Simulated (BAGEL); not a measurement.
# Ge2SiH8 (SMILES [GeH3][SiH2][GeH3]): HF/cc-pVDZ (density fitting with cc-pvqz-jkfit)

Aim: the vertical ionisation energy of Ge2SiH8 at HF/cc-pVDZ (density fitting with cc-pvqz-jkfit), from 2 runs. 

The calculation is run with BAGEL 1.2.2.

### 1 The molecule

Ge2SiH8 has 11 atoms, charge 0, and is taken as a singlet. SMILES: `[GeH3][SiH2][GeH3]`. The coordinates come from a PBE0-D4/def2-TZVP relaxation.

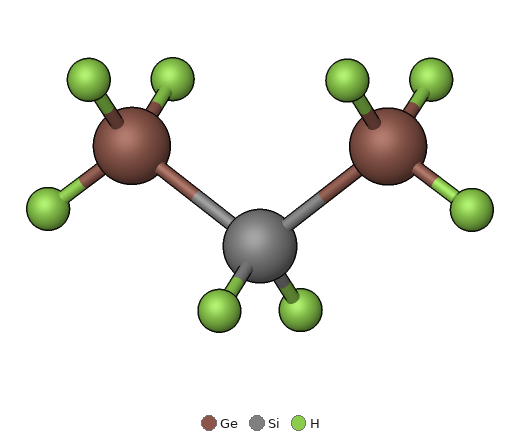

Viewed from a chosen angle; germanium brown, silicon grey, hydrogen green.

### 2 The energy at HF/cc-pVDZ (density fitting with cc-pvqz-jkfit)

File job.json:

```json
{ "bagel" : [

{
  "title" : "molecule",
  "basis" : "cc-pvdz.json",
  "df_basis" : "cc-pvqz-jkfit",
  "angstrom" : true,
  "geometry" : [
    { "atom" : "Ge", "xyz" : [   -1.314800,    1.329100,   -0.648100 ] },
    { "atom" : "Si", "xyz" : [   -0.420300,   -0.850100,   -0.318100 ] },
    { "atom" : "Ge", "xyz" : [    1.631200,   -0.735900,    0.880400 ] },
    { "atom" : "H", "xyz" : [   -2.643400,    1.277800,   -1.421300 ] },
    { "atom" : "H", "xyz" : [   -0.321200,    2.193400,   -1.442700 ] },
    { "atom" : "H", "xyz" : [   -1.566300,    2.008100,    0.708900 ] },
    { "atom" : "H", "xyz" : [   -0.189900,   -1.498600,   -1.638400 ] },
    { "atom" : "H", "xyz" : [   -1.395700,   -1.678400,    0.443000 ] },
    { "atom" : "H", "xyz" : [    1.405900,   -0.077200,    2.251900 ] },
    { "atom" : "H", "xyz" : [    2.652000,    0.110600,    0.101200 ] },
    { "atom" : "H", "xyz" : [    2.227800,   -2.135700,    1.103800 ] }
  ]
},
{
  "title" : "hf",
  "charge" : 0
},
{
  "title" : "print",
  "file" : "orbitals.molden",
  "orbitals" : true
}

]}
```

The basis set cc-pVDZ is read from a file made from the Basis Set Exchange's data (not shown).

On the command line:

```console
BAGEL_NUM_THREADS=1 BAGEL job.json > job.out
```

Standard output:

```text
* using 1 threads per process

  ===============================================================
  ===============================================================

  *** Geometry ***

  { "atom" : "Ge", "xyz" : [     -2.484612,      2.511635,     -1.224732 ] },
  { "atom" : "Si", "xyz" : [     -0.794252,     -1.606456,     -0.601122 ] },
  { "atom" : "Ge", "xyz" : [      3.082521,     -1.390649,      1.663715 ] },
  { "atom" : "H", "xyz" : [     -4.995302,      2.414692,     -2.685868 ] },
  { "atom" : "H", "xyz" : [     -0.606980,      4.144925,     -2.726308 ] },
  { "atom" : "H", "xyz" : [     -2.959878,      3.794759,      1.339627 ] },
  { "atom" : "H", "xyz" : [     -0.358859,     -2.831944,     -3.096127 ] },
  { "atom" : "H", "xyz" : [     -2.637491,     -3.171716,      0.837149 ] },
  { "atom" : "H", "xyz" : [      2.656766,     -0.145887,      4.255474 ] },
  { "atom" : "H", "xyz" : [      5.011554,      0.209004,      0.191240 ] },
  { "atom" : "H", "xyz" : [      4.209932,     -4.035888,      2.085880 ] },

  Number of auxiliary basis functions:      992

  Since a DF basis is specified, we compute 2- and 3-index integrals:
    o Being stored without compression. Storage requirement is 0.100 GB

  Number of basis functions:      112
  Number of electrons      :       86

    * METHOD: MOLECULE                             1.29

  *** RHF ***

  === Nuclear Repulsion ===
   475.3641313585

      * DIIS with orbital gradients will be used.

  === RHF iteration (cc-pvdz.json) ===
      0      -4444.16588293          0.00640721           0.52
      1      -4444.23963129          0.00207328           0.50
      2      -4444.24620990          0.00060397           0.50
      3      -4444.24680258          0.00006398           0.48
      4      -4444.24681471          0.00001446           0.49
      5      -4444.24681525          0.00000294           0.49
      6      -4444.24681527          0.00000074           0.51
      7      -4444.24681527          0.00000014           0.56
      8      -4444.24681527          0.00000003           0.54
      9      -4444.24681527          0.00000001           0.55
    * SCF iteration converged.

    * Permanent dipole moment:
           (    0.036890,     0.073350,     0.027752) a.u.

    * METHOD: HF                                   5.85

    * METHOD: PRINT                                0.02

  ===============================================================
```

It took 7.8 s on 1 thread of Intel Xeon Platinum 8488C (Sapphire Rapids), shared host; peak memory 0.38 GiB.

### 3 The doublet cation

File job.json:

```json
{ "bagel": [

{
  "title": "molecule",
  "basis": "cc-pvdz.json",
  "df_basis": "cc-pvqz-jkfit",
  "angstrom": "true",
  "geometry": [
    { "atom": "Ge", "xyz": [   -1.314800,    1.329100,   -0.648100 ] },
    { "atom": "Si", "xyz": [   -0.420300,   -0.850100,   -0.318100 ] },
    { "atom": "Ge", "xyz": [    1.631200,   -0.735900,    0.880400 ] },
    { "atom": "H", "xyz": [   -2.643400,    1.277800,   -1.421300 ] },
    { "atom": "H", "xyz": [   -0.321200,    2.193400,   -1.442700 ] },
    { "atom": "H", "xyz": [   -1.566300,    2.008100,    0.708900 ] },
    { "atom": "H", "xyz": [   -0.189900,   -1.498600,   -1.638400 ] },
    { "atom": "H", "xyz": [   -1.395700,   -1.678400,    0.443000 ] },
    { "atom": "H", "xyz": [    1.405900,   -0.077200,    2.251900 ] },
    { "atom": "H", "xyz": [    2.652000,    0.110600,    0.101200 ] },
    { "atom": "H", "xyz": [    2.227800,   -2.135700,    1.103800 ] }
  ]
},
{
  "title": "uhf",
  "charge": 1,
  "nopen": 1
},
{
  "title": "print",
  "file": "orbitals.molden",
  "orbitals": "true"
}

]}
```

The basis set cc-pVDZ is read from a file made from the Basis Set Exchange's data (not shown).

On the command line:

```console
BAGEL_NUM_THREADS=1 BAGEL job.json > job.out
```

Standard output:

```text
* using 1 threads per process

  ===============================================================
  ===============================================================

  *** Geometry ***

  { "atom" : "Ge", "xyz" : [     -2.484612,      2.511635,     -1.224732 ] },
  { "atom" : "Si", "xyz" : [     -0.794252,     -1.606456,     -0.601122 ] },
  { "atom" : "Ge", "xyz" : [      3.082521,     -1.390649,      1.663715 ] },
  { "atom" : "H", "xyz" : [     -4.995302,      2.414692,     -2.685868 ] },
  { "atom" : "H", "xyz" : [     -0.606980,      4.144925,     -2.726308 ] },
  { "atom" : "H", "xyz" : [     -2.959878,      3.794759,      1.339627 ] },
  { "atom" : "H", "xyz" : [     -0.358859,     -2.831944,     -3.096127 ] },
  { "atom" : "H", "xyz" : [     -2.637491,     -3.171716,      0.837149 ] },
  { "atom" : "H", "xyz" : [      2.656766,     -0.145887,      4.255474 ] },
  { "atom" : "H", "xyz" : [      5.011554,      0.209004,      0.191240 ] },
  { "atom" : "H", "xyz" : [      4.209932,     -4.035888,      2.085880 ] },

  Number of auxiliary basis functions:      992

  Since a DF basis is specified, we compute 2- and 3-index integrals:
    o Being stored without compression. Storage requirement is 0.100 GB

  Number of basis functions:      112
  Number of electrons      :       86

    * METHOD: MOLECULE                             1.40

  *** Open-shell HF ***

  === Nuclear Repulsion ===
   475.3641313585

      * DIIS with orbital gradients will be used.

  === UHF iteration (cc-pvdz.json) ===
      0      -4443.79788226          0.01342276           1.02
      1      -4443.89530890          0.00412792           0.98
      2      -4443.90404013          0.00134762           1.03
      3      -4443.90551708          0.00052458           1.09
      4      -4443.90588055          0.00018653           1.07
      5      -4443.90599932          0.00006591           1.09
      6      -4443.90601895          0.00002346           1.04
      7      -4443.90602453          0.00001024           1.05
      8      -4443.90602662          0.00000460           1.14
      9      -4443.90602744          0.00000149           1.12
     10      -4443.90602753          0.00000039           1.23
     11      -4443.90602753          0.00000016           1.06
     12      -4443.90602753          0.00000007           1.02
     13      -4443.90602753          0.00000003           1.04
     14      -4443.90602753          0.00000002           0.97
     15      -4443.90602753          0.00000002           0.96
     16      -4443.90602753          0.00000001           1.03
     17      -4443.90602753          0.00000001           0.94
     18      -4443.90602753          0.00000001           0.95
    * SCF iteration converged.

    * S^2 (UHF) is 0.7830

    * Permanent dipole moment:
           (    0.210514,     0.417825,     0.158106) a.u.

    * METHOD: UHF                                 20.64

    * METHOD: PRINT                                0.02

  ===============================================================
```

Wall time 23 s (1 thread of Intel Xeon Platinum 8488C (Sapphire Rapids), shared host); peak memory 0.38 GiB.

### 4 Outcome

At HF/cc-pVDZ (density fitting with cc-pvqz-jkfit):

| quantity | value |
| --- | --- |
| singlet Ge2SiH8: total energy | -4444.24682 Eh |
| singlet Ge2SiH8: dipole moment | 0.22 D |
| singlet Ge2SiH8: HOMO energy | -10.32 eV |
| singlet Ge2SiH8: LUMO energy | 3.21 eV |
| singlet Ge2SiH8: HOMO–LUMO gap | 13.52 eV |
| doublet cation: total energy | -4443.90603 Eh |
| doublet cation: ⟨S²⟩ | 0.783 |
| vertical ionisation energy (to the doublet cation) | 9.273 eV |

**Reading.** Removing an electron at fixed nuclei costs 9.27 eV (895 kJ/mol). The negative HOMO energy of the first species, 10.32 eV, lies 1.04 eV above that difference.
